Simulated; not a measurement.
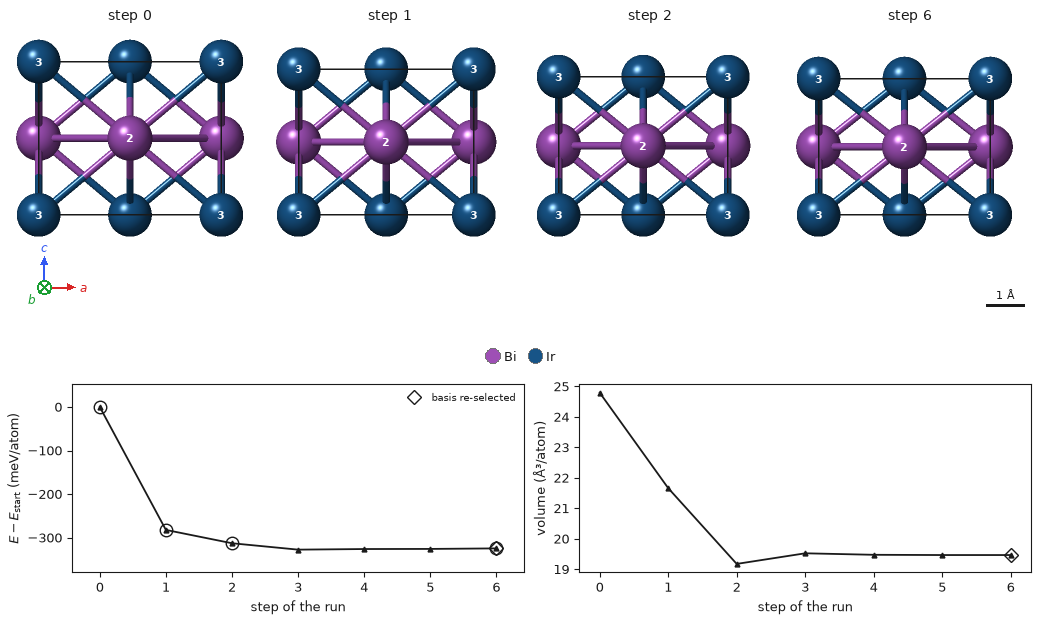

Frames of a relaxation of a crystal of BiIr (a generated structure, set up in P4/mmm), marked on the history of the run. Style: ball-and-stick. Shown: the cell of the calculation, along the b axis.

The start is a swapped structure.

The calculation used DFT, PAW plane waves, r2SCAN.

The input:
```yaml
crystal:
  lattice:
    - [4.90770651, 0.0, 0.0]
    - [0.0, 4.90770651, 0.0]
    - [0.0, 0.0, 4.11782669]
  atoms:
    - { symbol: Bi, position: [0.0, 0.5, 0.5] }
    - { symbol: Bi, position: [0.5, 0.0, 0.5] }
    - { symbol: Ir, position: [0.0, 0.0, 0.0] }
    - { symbol: Ir, position: [0.5, 0.5, 0.0] }
  symmetry: { tolerance: 0.0003 }
kpoints:
  mp_grid: { grid: [7, 7, 8], shift: [0, 0, 0] }
magnetization:
  spin_polarized: false
scf:
  occupations: { method: fermi_dirac }
  lower_state_search: "off"
hamiltonian:
  pseudopotentials: { kind: paw }
  xc: r2scan
basis:
  ecutwfc: 500
  fft_grid_basis: typed
relax:
  max_steps: 80
  cell: { p_target: 5.0 }
  f_tol: 0.03
output:
  forces: true
  stress: true
  eigenvalues: true
  bader: true
  populations: true
  elf: true
  write_potential: true
  volumetric_format: npy
  dos:
    e_range: [-12, 8]
    de: 0.05
    projected: { site_lists: { Bi: [Bi], Ir: [Ir] } }
checkpoint:
  read: saved_state
```

Command:
```bash
dft run input.yaml --threads 2 --pin off --max-ram 2560MiB --backend cpu --events-out ev --progress --plain --runs-dir out
```

### What happens along the run?

The energy falls by 325 meV per atom in 5 accepted moves (6 points after the start). With the target pressure of 5 GPa, the enthalpy E + pV changes by −491 meV per atom. All forces vanish by symmetry, so only the cell relaxes. Pressure: −18.02 GPa at the start and 4.96 GPa at the end. The SCF was repeated once at an unchanged geometry on a basis and grid sized afresh for the cell, which shifted the energy by 1.2 meV per atom at most. The atoms keep their places relative to the cell (all moves are under 0.005 Å). The volume changes by −21.5 %, with a = b 4.908 → 4.612 Å (−6.0 %), c 4.118 → 3.661 Å (−11.1 %). Some distances before and after: Bi1–Ir3 3.203 → 2.944 Å, Bi1–Bi2 3.470 → 3.261 Å. The space group stays P4/mmm (No. 123). From step 0 to 1: volume −12.6 %, energy −282 meV per atom. From step 1 to 2: volume −11.5 %, energy −30.6 meV per atom. From step 2 to 6: volume +1.5 %, energy −11.8 meV per atom.

```
step  E − E(0), meV/atom  pressure, GPa  volume, Å³/atom                      note
   0                0.00         -18.02           24.795                          
   1             -282.12          -8.99           21.663                          
   2             -312.71           7.59           19.176                          
   3             -327.39           4.51           19.524                          
   4             -325.99           4.92           19.475                          
   5             -325.75           4.99           19.467                          
   6             -324.53           4.96           19.467  same geometry, new basis
```

Cost: the run behind this (4 atoms in its input) took 1.8 min of wall time on 2 threads of Arm Neoverse V1, with a peak memory of 0.7 GiB. The host was shared, so the time is rough. The program was a development build.
